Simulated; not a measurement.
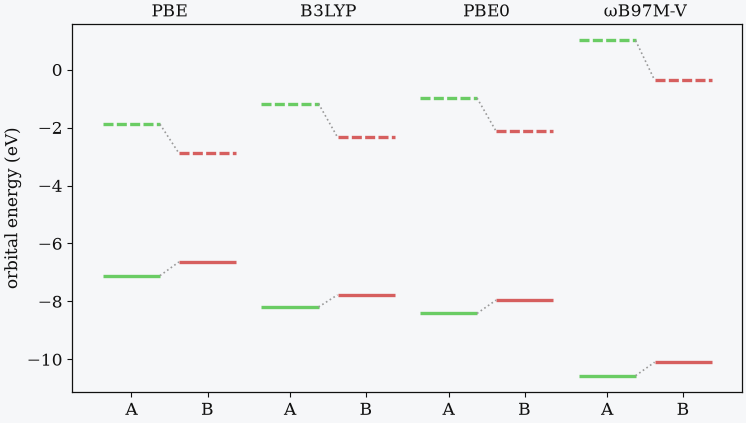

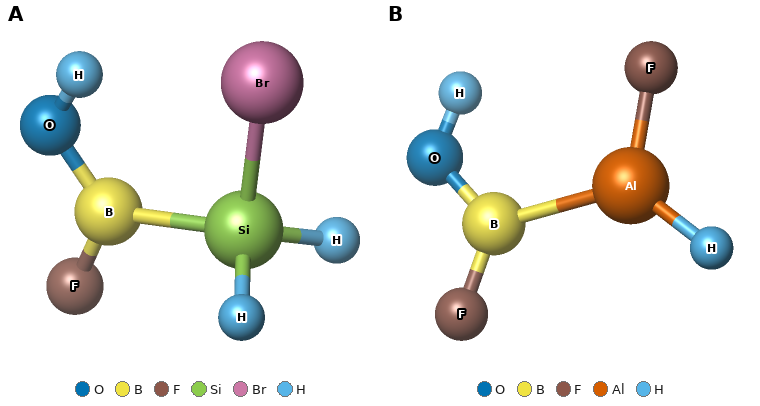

One change: A, BSiH₃OBrF (SMILES OB(F)[SiH2]Br), becomes B, AlBH₂OF₂ (SMILES O[B](F)[AlH][F]). SiH₂Br (bound through Si) on B is replaced by AlHF (bound through Al). HOMO (solid) and LUMO (dashed) computed in def2-TZVPP at PBE0-D4/def2-TZVP geometries, both minima by their frequencies, gas phase. Empty levels above zero depend strongly on the basis.

> What does the change do to HOMO and LUMO?

PBE: the HOMO rises by 0.47 eV, the LUMO falls by 1.01 eV, and the separation goes from 5.23 to 3.75 eV. B3LYP: the HOMO rises by 0.42 eV, the LUMO falls by 1.16 eV, and the separation goes from 7.02 to 5.44 eV. PBE0: the HOMO rises by 0.46 eV, the LUMO falls by 1.14 eV, and the separation goes from 7.44 to 5.83 eV. ωB97M-V: the HOMO rises by 0.47 eV, the LUMO falls by 1.37 eV, and the separation goes from 11.57 to 9.74 eV.

> Do the functionals agree on the effect?

They agree on the direction for both levels; the HOMO shift lies between 0.42 and 0.47 eV and the LUMO shift between −1.37 and −1.01 eV, while the separations themselves differ by up to 6.3 eV between functionals.

Known limits of this run: one conformer of each flexible molecule.
